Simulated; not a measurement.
# BiB (4H polytype) (P6_3mc): the gap up the ladder of methods

Wanted: a ladder of band gaps for BiB (4H polytype) (P6_3mc), cheapest first.

Program: an electronic-structure code. Level of theory: density functionals, hybrids and G0W0, plane waves, PAW. Results are calculated unless marked as measured.

The structure was built from a prototype and need not be the compound's stable phase.

In doubt: masses and optical values from hybrid runs of this build are listed as unsure (step 6), which bears on the screening that GW takes from such a start.

### Step 1. The starting structure

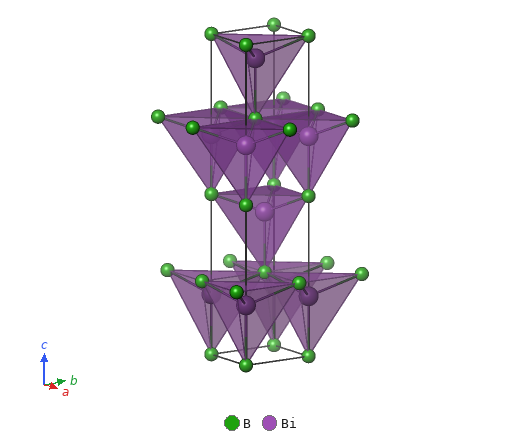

Start, viewed slightly off an axis; boron green, bismuth purple. Bonds to atoms that aren't drawn are left out. Some periodic images of atoms are drawn too.

Structure file:

```cif
data_structure
_symmetry_space_group_name_H-M 'P6_3mc'
_symmetry_Int_Tables_number 186
_cell_length_a 3.8956
_cell_length_b 3.8956
_cell_length_c 12.7603
_cell_angle_alpha 90.000
_cell_angle_beta 90.000
_cell_angle_gamma 120.000
_cell_volume 167.71
loop_
_atom_site_label
_atom_site_type_symbol
_atom_site_symmetry_multiplicity
_atom_site_Wyckoff_symbol
_atom_site_fract_x
_atom_site_fract_y
_atom_site_fract_z
_atom_site_occupancy
B1 B 2 a 0.00000 0.00000 0.00046 1
B2 B 2 b 0.33333 0.66667 0.24944 1
Bi1 Bi 2 a 0.00000 0.00000 0.18722 1
Bi2 Bi 2 b 0.33333 0.66667 0.43789 1
```

The structure was relaxed with PBE. The structure type comes from a generator and need not be one that this composition takes. The runs that relaxed it are not among those shown. Spin-orbit coupling is left out unless a step names it. The default PAW set here is soft_2. Its files were made with PBE.

### Step 2. PBE on the 12×12×2 mesh

Levels along a band path, at the cheap level, show where the edges lie and whether the meshes to come will hold them.

This step: DFT, PBE, plane waves, PAW.

input.yaml reads:

```yaml
crystal:
  lattice:
    - [3.8956272968, 0.0, 0.0]
    - [-1.9478136484, 3.3737122027, 0.0]
    - [0.0, 0.0, 12.7602919113]
  atoms:
    - { symbol: B, position: [0.0, 0.0, 0.0004571309] }
    - { symbol: B, position: [0.3333333333, 0.6666666667, 0.2494352804] }
    - { symbol: B, position: [0.0, 0.0, 0.5004571309] }
    - { symbol: B, position: [0.6666666667, 0.3333333333, 0.7494352804] }
    - { symbol: Bi, position: [0.0, 0.0, 0.187221663] }
    - { symbol: Bi, position: [0.3333333333, 0.6666666667, 0.4378859257] }
    - { symbol: Bi, position: [0.0, 0.0, 0.687221663] }
    - { symbol: Bi, position: [0.6666666667, 0.3333333333, 0.9378859257] }
kpoints:
  mp_grid: { grid: [12, 12, 2] }
  band_path:
    path:
      - [[0.0, 0.0, 0.0], [0.5, 0.0, 0.0], [0.33333333, 0.33333333, 0.0], [0.0, 0.0, 0.0], [0.0, 0.0, 0.5], [0.5, 0.0, 0.5], [0.33333333, 0.33333333, 0.5], [0.0, 0.0, 0.5]]
      - [[0.5, 0.0, 0.5], [0.5, 0.0, 0.0]]
      - [[0.33333333, 0.33333333, 0.5], [0.33333333, 0.33333333, 0.0]]
    npoints: 10
hamiltonian:
  xc: pbe
scf:
  occupations: { method: fermi_dirac, width: 0.02 }
  n_extra_bands: 6
output:
  eigenvalues: true
  forces: true
  stress: true
  write_density: true
  write_potential: true
  elf: true
  volumetric_format: npy
```

Launch:

```bash
dft run input.yaml --threads 8 --pin off --max-ram 17510MiB --backend cpu --events-out ev --progress --plain --runs-dir out
```

Numbers of over 12 decimals in the logs are rounded to 6 here.

Log:

```text
scf.n_extra_bands = 6 over 36 filled bands (N_el = 72.0): the run solves 42 bands
Engine: dft, aarch64-unknown-linux-gnu
Pseudopotentials: kind: paw
Pseudopotential: B, paw, valence charge 3, recommended cutoff 420 eV (normal), B.paw
Pseudopotential: Bi, paw, valence charge 15, recommended cutoff 420 eV (normal), Bi.paw
Functional definition: PBE
  parameter kappa = 0.804
  parameter beta = 0.066725
  exchange = pbe_x(kappa = kappa, mu = beta*pi^2/3)
  correlation = pbe_c(beta = beta)
Crystal: 8 atoms, lattice volume = 167.705 Å³
Basis set: ecut = 420 eV, 3319 PW (Γ), exchange–correlation on 54×54×180 points (8 copies of the dense FFT grid, shifted against one another)
Bands: 42, of which v1, the nominal top of the filled ones, is band 36 counted from 1 (35 counted from 0)
Symmetry: 12 space group operations
Space group: P63mc (ITA 186), of the structure as read, at distance tolerance 5.5e-5 Å
k-points: 38 of 288
Non-local potential: B, projectors of the file, l = 0: 2, l = 1: 2, l = 2: 1
Non-local potential: Bi, projectors of the file, l = 0: 2, l = 1: 2, l = 2: 2, l = 3: 2
PAW form: soft (Blöchl's): semilocal exchange-correlation on the pseudo side does not see the compensation charge
PAW one-centre angular grid: B, 110 points (default); XC on 64 Gauss nodes
PAW one-centre angular grid: Bi, 590 points (default); XC on 64 Gauss nodes
Initial density: superposition of atomic densities (neutral atoms: chi_scale 0, normalization atom), corrected by the library's trained network
Initial wavefunctions: pseudopotential atomic-orbital guess
Functional: x = pbe(κ = 0.804, μ = 0.219515), c = pbe(β = 0.066725)
SCF iter   1: F=—  HF=-50203.481898 eV  |F-HF|=—  |Δ(HF+E_count)|=         —  Δρ=2.11e-3  dr2=1.16e-2  ethr=1.77e-3  ⟨swp⟩=7.2  Hψ=6978  notcnv=0
preconditioner: auto → Resta (q_TF=auto, 2.370 Å⁻¹)  ε∞=2.9  [insulator: Δε(μ)=0.193 eV  Ē_g=17.590 eV  σ=0.020 eV  W_gap=0.98  n_scr=38 (ndim 8)  ℏωp=24.3 eV  f_vac=0.008  D(μ)=0.01/eV (n_scr^D=0)  ε∞_Penn≈2.9]
SCF iter   2: F=—  HF=-50203.480353 eV  |F-HF|=—  |Δ(HF+E_count)|=   1.55e-3  Δρ=9.13e-4  dr2=1.82e-3  ethr=1.61e-5  ⟨swp⟩=2.3  Hψ=3087  notcnv=0  defer=63
SCF iter   3: F=—  HF=-50203.481443 eV  |F-HF|=—  |Δ(HF+E_count)|=   1.09e-3  Δρ=3.61e-4  dr2=2.77e-4  ethr=2.53e-6  ⟨swp⟩=2.0  Hψ=2123  notcnv=0  defer=63
SCF iter   4: F=—  HF=-50203.481783 eV  |F-HF|=—  |Δ(HF+E_count)|=   3.40e-4  Δρ=8.69e-5  dr2=2.36e-5  ethr=3.84e-7  ⟨swp⟩=2.0  Hψ=2139  notcnv=0  defer=63
SCF iter   5: F=—  HF=-50203.481843 eV  |F-HF|=—  |Δ(HF+E_count)|=   6.00e-5  Δρ=3.34e-5  dr2=3.86e-6  ethr=3.27e-8  ⟨swp⟩=2.0  Hψ=2141  notcnv=0  defer=63
SCF iter   6: F=—  HF=-50203.481844 eV  |F-HF|=—  |Δ(HF+E_count)|=   8.16e-7  Δρ=1.25e-5  dr2=4.28e-7  ethr=5.36e-9  ⟨swp⟩=3.0  Hψ=3072  notcnv=0  defer=63
SCF iter   7: F=-50203.481844 eV  HF=-50203.481844 eV  |F-HF|=3.76e-8  |Δ(HF+E_count)|=   3.91e-7  Δρ=3.26e-6  dr2=2.55e-8  ethr=1.39e-10  ⟨swp⟩=14.7  Hψ=12438  notcnv=0
SCF 1 converged in 7 iterations: F = -50203.481844 eV  dr2 = 2.55e-8
[...]
NSCF: frozen V_eff on 93 k-points
SCF converged after 7 iterations
Free energy (F): -50203.481844 eV
Harris-Foulkes:  -50203.481844 eV  (|F-HF|=3.76e-8)
Internal energy: -50203.481823 eV  (E = F + TS)
E sigma→0 (E₀):  -50203.481834 eV
Entropy (-TS):   -0.000021 eV (-0.003 meV/atom)
Fermi energy:    10.488256 eV
--- Per-component energies (eV) ---
  E_band       = -370.207866
  E_kinetic    = 1390.079481
  E_local      = -6246.166281  (includes V_loc(G=0)·N_el)
  E_nonlocal   = 2289.370910
  E_hartree    = 2038.806648
  E_xc         = -722.403418
  E_vxc        = -716.299624  (∫ρ·V_xc dr)
  E_paw        = -42975.333085  (= ΣΔE_a)
  E_vpaw       = -1164.802937  (= ΣTr[D̂ρ^β])
  E_aug_tail   = -0.001782  (compensation charges beyond the density's cutoff)
  E_ewald      = -5977.834295
  E_smearing   = -0.000021  (= −TS)
  E_closure    = 0.000000  (closes the sum)
  Σ components = -50203.481844   (vs F -50203.481844, Δ=0.00e0)
--- Forces (eV/Å), atoms counted from 1 ---
  atom   1  B      0.00000000     0.00000000     0.02359264
  atom   2  B      0.00000000     0.00000000    -0.00052362
  atom   3  B      0.00000000    -0.00000000     0.02359264
  atom   4  B      0.00000000    -0.00000000    -0.00052362
  atom   5  Bi    -0.00000000    -0.00000000    -0.02086342
  atom   6  Bi     0.00000000     0.00000000    -0.00220298
  atom   7  Bi     0.00000000     0.00000000    -0.02086342
  atom   8  Bi    -0.00000000    -0.00000000    -0.00220298
  max |Σ_I F_I| component: 5.25e-6 eV/Å
--- Stress (GPa, compression-positive) ---
        0.078057       0.000000       0.000000
        0.000000       0.078057       0.000000
       -0.000000      -0.000000       0.244520
  P = ⅓ Tr σ = 0.1335 GPa (1.335 kbar)
--- Band table (eV; the first three rows and the last of 38) ---
  k-point 0: bands = [... 32 lower, 9.4238, 10.2767, 10.3876, 10.3876, 10.5771, 10.6213, 10.9198, 11.2795, ... 2 higher]
  k-point 1: bands = [... 32 lower, 10.0294, 10.0294, 10.0294, 10.0294, 10.6909, 10.6909, 11.4985, 11.4985, ... 2 higher]
  k-point 2: bands = [... 32 lower, 9.2505, 9.2721, 10.1394, 10.2414, 11.1847, 11.3522, 11.4941, 11.8411, ... 2 higher]
  k-point 37: bands = [... 32 lower, 7.3252, 7.3252, 7.6852, 7.6852, 11.9013, 11.9013, 12.9248, 12.9248, ... 2 higher]
```

Run time: 8.9 s. Hardware: 8 threads of Arm Neoverse V2, shared host; peak memory 0.9 GiB.

The column dr2 measures how far the density is from self-consistency, as an energy; F and HF (Harris–Foulkes) agree once it is small.

Numbers from this step:

```
pressure             : 0.1335 GPa
filled bands         : 36
gap                  : 0.1856 eV
valence top at       : Γ
conduction bottom at : k = (0.000, 0.000, 0.050)
least direct gap     : 0.1895 eV
```

The gap is indirect, with the least direct gap 0.004 eV higher.

### Step 3. PBE+SOC on the 12×12×2 mesh

Spin-orbit coupling can split or shift the edges; a non-collinear run measures by how much.

This step: DFT, PBE with spin-orbit coupling, plane waves, PAW.

input.yaml, the sections that differ from step 2:

```yaml
kpoints:
  mp_grid: { grid: [12, 12, 2] }
  band_path:
    path:
      - [0.0, 0.0, 0.0]
      - [0.5, 0.0, 0.0]
      - [0.33333333, 0.33333333, 0.0]
      - [0.0, 0.0, 0.5]
      - [0.5, 0.0, 0.5]
      - [0.33333333, 0.33333333, 0.5]
      - [0.0, 0.0, 0.05]
    npoints: 1
scf:
  occupations: { method: fermi_dirac, width: 0.02 }
  n_extra_bands: 12
magnetization:
  noncollinear: true
  spin_orbit: true
output:
  eigenvalues: true
  forces: true
  stress: true
# crystal, hamiltonian: as in step 2
```

Log:

```text
[...]
non-collinear run that drives no moment, with spin-orbit: no starting moment large enough to seed its density (crystal.atoms[].spin), no starting occupations that ask for one, no magnetisation constraint and no magnetic field, so the semilocal B_xc is pinned to zero
Crystal: 8 atoms, lattice volume = 167.705 Å³
Basis set: ecut = 420 eV, 3319 PW (Γ), exchange–correlation on 54×54×180 points (8 copies of the dense FFT grid, shifted against one another)
Bands: 84, of which v1, the nominal top of the filled ones, is band 72 counted from 1 (71 counted from 0)
Symmetry: 12 space group operations + 12 with time reversal
[...]
k-points: 38 of 288
Projection manifold: j_resolved (fully-relativistic pseudo-atomic orbitals)
[...]
atom   4  B      0.00000000    -0.00000000    -0.00163519
  atom   5  Bi     0.00000000    -0.00000000    -0.01347109
  atom   6  Bi     0.00000000     0.00000000    -0.00358175
  atom   7  Bi     0.00000000     0.00000000    -0.01347109
  atom   8  Bi    -0.00000000    -0.00000000    -0.00358175
  max |Σ_I F_I| component: 3.29e-6 eV/Å
--- Stress (GPa, compression-positive) ---
        0.047968       0.000000       0.000000
        0.000000       0.047968       0.000000
       -0.000000       0.000000       0.188859
  P = ⅓ Tr σ = 0.0949 GPa (0.949 kbar)
--- Band table (eV; the first three rows and the last of 38) ---
  k-point 0: bands = [... 68 lower, 10.4780, 10.4780, 10.5668, 10.5668, 10.5872, 10.5872, 10.6346, 10.6346, ... 8 higher]
  k-point 1: bands = [... 68 lower, 10.2550, 10.2550, 10.2550, 10.2550, 10.6992, 10.6992, 10.6992, 10.6992, ... 8 higher]
  k-point 2: bands = [... 68 lower, 9.7242, 9.9372, 10.3860, 10.3977, 11.0581, 11.2339, 11.2665, 11.3164, ... 8 higher]
  k-point 37: bands = [... 68 lower, 7.6723, 7.6723, 7.7464, 7.7464, 11.8369, 11.8369, 11.9229, 11.9229, ... 8 higher]
[key lines of the parts left out:]
SCF converged after 9 iterations
Magnetization: |M| = 0.0000 μB,  M = (+0.0000, +0.0000, +0.0000) μB
Free energy (F): -50370.359935 eV
Fermi energy:    10.575122 eV
```

It took 29 s on 8 threads; peak memory 2.7 GiB; 3.9 min of CPU time.

Numbers from this step:

- pressure: 0.09493 GPa
- gap: 0.01447 eV
- valence top at: Γ
- conduction bottom at: k = (0.000, 0.000, 0.050)
- least direct gap: 0.01812 eV

The gap by band count is 0.01 eV. The coupling has all but closed it or inverted the bands, so the difference from PBE may be no measure of the shift.

### Step 4. HSE06 on the 6×6×2 mesh

HSE06 mixes in a quarter of exact exchange at short range. Exchange couples all pairs of k points, which makes a full band path dear, so levels are read on the mesh and at chosen points.

This step: DFT, HSE06, plane waves, PAW.

input.yaml, as its differences from that of step 3:

```diff
@@ -15,3 +15,3 @@
 kpoints:
-  mp_grid: { grid: [12, 12, 2] }
+  mp_grid: { grid: [6, 6, 2] }
   band_path:
@@ -27,12 +27,11 @@
 hamiltonian:
-  xc: pbe
+  xc: hse06
 scf:
-  occupations: { method: fermi_dirac, width: 0.02 }
-  n_extra_bands: 12
-magnetization:
-  noncollinear: true
-  spin_orbit: true
+  occupations: { method: fixed }
+  n_extra_bands: 6
 output:
   eigenvalues: true
-  forces: true
-  stress: true
+  write_density: true
+  write_potential: true
+  elf: true
+  volumetric_format: npy
```

Log:

```text
[...]
davidson cushion auto → on  (no smearing: the cushion is to keep the highest requested band from converging to the state above it; pin scf.eigensolver.cushion to override)
Crystal: 8 atoms, lattice volume = 167.705 Å³
Basis set: ecut = 420 eV, 3319 PW (Γ)
Bands: 42, of which v1, the nominal top of the filled ones, is band 36 counted from 1 (35 counted from 0)
[... 1 set-up line as in the run before ...]
[...]
k-points: 14 of 72
[...]
Fermi energy:    10.118538 eV
[...]
--- Band table (eV; the first three rows and the last of 14) ---
  k-point 0: bands = [... 32 lower, 9.0568, 10.0281, 10.1185, 10.1185, 10.8013, 10.9399, 11.1861, 11.5795, ... 2 higher]
  k-point 1: bands = [... 32 lower, 9.7285, 9.7285, 9.7285, 9.7285, 10.9310, 10.9310, 11.8289, 11.8289, ... 2 higher]
  k-point 2: bands = [... 32 lower, 8.4143, 8.4273, 9.3996, 9.5567, 11.9263, 12.0451, 12.1697, 12.7925, ... 2 higher]
  k-point 13: bands = [... 32 lower, 6.7554, 6.7554, 7.1399, 7.1399, 12.1523, 12.1523, 13.3786, 13.3786, ... 2 higher]
[key lines of the parts left out:]
Free energy (F): -50218.994769 eV
```

Elapsed: 67 s, on 8 threads; peak memory 3.5 GiB; 7.9 min of CPU time.

Numbers from this step:

```yaml
gap: 0.6828 eV
valence_top_at: Γ
conduction_bottom_at: Γ
least_direct_gap: 0.6828 eV
```

The gap stands +0.50 eV against PBE.

### Step 5. G0W0@PBE, 6×6×2 mesh, 500 empty bands, screening to 120 eV

Now the one-shot GW correction: screening in the RPA, then the self-energy of the levels asked for.

This step: G0W0 on PBE, plane waves, PAW.

input.yaml, as its differences from that of step 4:

```diff
@@ -16,22 +16,11 @@
   mp_grid: { grid: [6, 6, 2] }
-  band_path:
-    path:
-      - [0.0, 0.0, 0.0]
-      - [0.5, 0.0, 0.0]
-      - [0.33333333, 0.33333333, 0.0]
-      - [0.0, 0.0, 0.5]
-      - [0.5, 0.0, 0.5]
-      - [0.33333333, 0.33333333, 0.5]
-      - [0.0, 0.0, 0.05]
-    npoints: 1
 hamiltonian:
-  xc: hse06
+  xc: pbe
 scf:
   occupations: { method: fixed }
-  n_extra_bands: 6
-output:
-  eigenvalues: true
-  write_density: true
-  write_potential: true
-  elf: true
-  volumetric_format: npy
+gw:
+  n_empty_bands: 500
+  ecut_chi: 120.0
+  qp_bands: [v2, c2]
+  qp_kpoints: band_edges
+  screening: { model: contour_deformation }
```

Log:

```text
[...]
Crystal: 8 atoms, lattice volume = 167.705 Å³
Basis set: ecut = 420 eV, 3319 PW (Γ)
Bands: 44, of which v1, the nominal top of the filled ones, is band 36 counted from 1 (35 counted from 0)
[... 1 set-up line as in the run before ...]
[...]
k-points: 14 of 72
[...]
1    38     10.6925   -10.3097    -3.6775   -14.0337  0.7397    10.7391    10.7390  root
[...]
13    35      7.6884   -14.8741     1.6025   -12.8922  0.7199     7.2936     7.3091  root
    13    36      7.6884   -14.8741     1.6025   -12.8922  0.7199     7.2936     7.3091  root
    13    37     11.9053    -7.8678    -4.0149   -11.8182  0.7464    11.8411    11.8408  root
    13    38     11.9053    -7.8678    -4.0149   -11.8182  0.7464    11.8411    11.8408  root
[key lines of the parts left out:]
SCF converged after 7 iterations
Free energy (F): -50203.414146 eV
Fermi energy:    10.392892 eV
```

It took 9.7 min on 8 threads; peak memory 6.9 GiB; 71 min of CPU time.

Numbers from this step:

| Quantity | Value |
| --- | --- |
| bands summed | 536 |
| RPA ε∞ on this mesh (eigenvalues) | 103.5, 283.4, 283.4 |
| plane waves in the screening matrix | 515 |
| G0W0 gap on the mesh | 0.4786 eV |
| k of the valence top | 0, 0, 0 |
| k of the conduction bottom | 0, 0, 0 |
| starting gap on the mesh | 0.1879 eV |
| least direct G0W0 gap on the computed points | 0.4786 eV |

The gap on the mesh goes from 0.19 eV to 0.48 eV, a correction of +0.29 eV. Between the two edge states, bare exchange in place of the xc potential would open the gap by 4.18 eV, and correlation takes back 3.89 eV.

### Step 6. G0W0@HSE06, 6×6×2 mesh, 500 empty bands, screening to 120 eV

The same correction from a different start measures what one shot leaves open.

This step: G0W0 on HSE06, plane waves, PAW.

input.yaml, as its differences from that of step 5:

```diff
@@ -17,3 +17,3 @@
 hamiltonian:
-  xc: pbe
+  xc: hse06
 scf:
```

Log:

```text
[...]
Crystal: 8 atoms, lattice volume = 167.705 Å³
Basis set: ecut = 420 eV, 3319 PW (Γ)
Bands: 44, of which v1, the nominal top of the filled ones, is band 36 counted from 1 (35 counted from 0)
[... 1 set-up line as in the run before ...]
[...]
k-points: 14 of 72
[...]
SCF iter   1: F=—  HF=-50203.409520 eV  |F-HF|=—  |Δ(HF+E_count)|=         —  Δρ=2.24e-3  dr2=1.15e-2  ethr=1.77e-3  ⟨swp⟩=9.1  Hψ=2776  notcnv=0
[...]
1    37     10.9310   -10.0825    -3.6449   -13.6639  0.7806    10.8675    10.8674  root
     1    38     10.9310   -10.0825    -3.6449   -13.6639  0.7806    10.8675    10.8674  root
[...]
13    35      7.1398   -14.9478     1.4689   -13.4011  0.7609     7.0619     7.0621  root
    13    36      7.1398   -14.9478     1.4689   -13.4011  0.7609     7.0619     7.0621  root
    13    37     12.1523    -7.5991    -3.8802   -11.2899  0.7864    11.9637    11.9628  root
    13    38     12.1523    -7.5991    -3.8802   -11.2899  0.7864    11.9637    11.9628  root
[key lines of the parts left out:]
Free energy (F): -50218.994769 eV
Fermi energy:    10.118536 eV
```

Wall time 13 min (8 threads); peak memory 5 GiB.

Numbers from this step:

```yaml
bands_summed: 536
rpa_eps_infinity_on_this_mesh_eigenvalues: 17.23, 20.71, 20.71
plane_waves_in_the_screening_matrix: 515
g0w0_gap_on_the_mesh: 0.7381 eV
k_of_the_valence_top: 0, 0, 0
k_of_the_conduction_bottom: 0, 0, 0
starting_gap_on_the_mesh: 0.6828 eV
least_direct_g0w0_gap_on_the_computed_points: 0.7381 eV
```

Against the run with 6×6×2 mesh, 500 empty bands, screening to 120 eV on PBE, the gap moves by +0.26 eV, while the start moved by +0.49 eV.

### Step 7. The ladder

Times are wall times on 8 threads of Arm Neoverse V2, shared host, good to a factor of about two. G0W0 rows are gaps on the mesh, lowered by the amount that the mesh misses the start's edges, a rough step that assumes the same correction there, and left as they are where G0W0 moved an edge. Each GW time includes its own self-consistent start, and the row with a band path holds that path's cost.

| level | mesh | empty bands, cutoff | gap (eV) | least direct gap (eV) | time |
| --- | --- | --- | --- | --- | --- |
| PBE | 12×12×2 | - | 0.19 | 0.19 | 8.9 s |
| PBE+SOC | 12×12×2 | - | 0.01 | 0.02 | 29 s |
| HSE06 | 6×6×2 | - | 0.68 | 0.68 | 67 s |
| G0W0@PBE | 6×6×2 | 500, 120 eV | 0.48 | - | 9.7 min |
| G0W0@HSE06 | 6×6×2 | 500, 120 eV | 0.74 | - | 13 min |

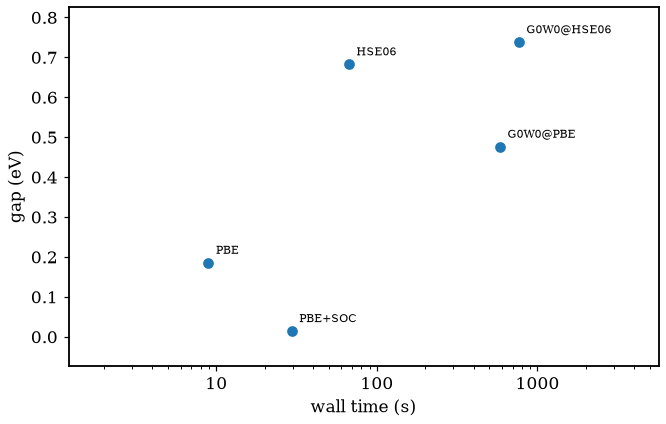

Gap against wall time for each level.

### Step 8. Outcome

```yaml
pbe: 0.19 eV
pbe_soc: 0.01 eV
hse06: 0.68 eV
g0w0_pbe: 0.48 eV (536 bands)
g0w0_hse06: 0.74 eV (536 bands)
how_g0w0_is_read: gap on the mesh, lowered by the amount that the mesh misses the start's edges, a rough step that assumes the same correction there
known_limits: not at the basis limit; model gap, bands may invert with spin-orbit coupling; screening runs away on this mesh; no spin-orbit coupling; coarse k mesh
```

In words: The G0W0 values span 0.26 eV over their starting points, which themselves span 0.50 eV. Spin-orbit coupling changes the PBE gap by −0.17 eV; only rows marked SOC hold it. Bands and cutoff are finite, so the gap is not at the basis limit. The miss can reach some tenths of an eV and take either sign; the mesh is an error of its own. The 6×6×2 mesh is coarse for this cell (its supercell is 23 Å along the shortest edge). The RPA ε∞ on it, from the PBE start, is 103.55 and 283.41; such meshes misread the long-range screening, most where the gap is narrow. Where an edge is built on 6p states of lead, bismuth or thallium, scalar-relativistic gaps usually stand too wide, by a few tenths to over one eV. With atoms this heavy and so narrow a gap, spin-orbit coupling can invert the bands. These scalar-relativistic gaps are then model values, not to be set against experiment, and a spin-orbit change taken from DFT can't simply be added. For the PBE start: On this mesh the RPA ε∞ passes 90, more than nearly any semiconductor shows; a coarse mesh does this where one point with a narrow direct gap carries much weight. The screening is then too strong, and the G0W0 gap should not be taken as the material's.

[Paths, hosts, dates, memory and timing lines, banners, echoed tables and standing remarks are left out of the program output.]

[Logs are printed without paths, hosts, clocks, repeated set-up lines and the standing remarks that a program may print on its own settings, such as how far it seeks lower states.]

[Runs of the session that timed out or met a known fault of the program may be left out.]

[Cells called generated may have been cut or substituted from an entry of the Crystallography Open Database or the Materials Project.]

[Hosts, paths, dates, database ids (printed as entryN), source tags and the programs' standing remarks are cut or masked in the printed files.]
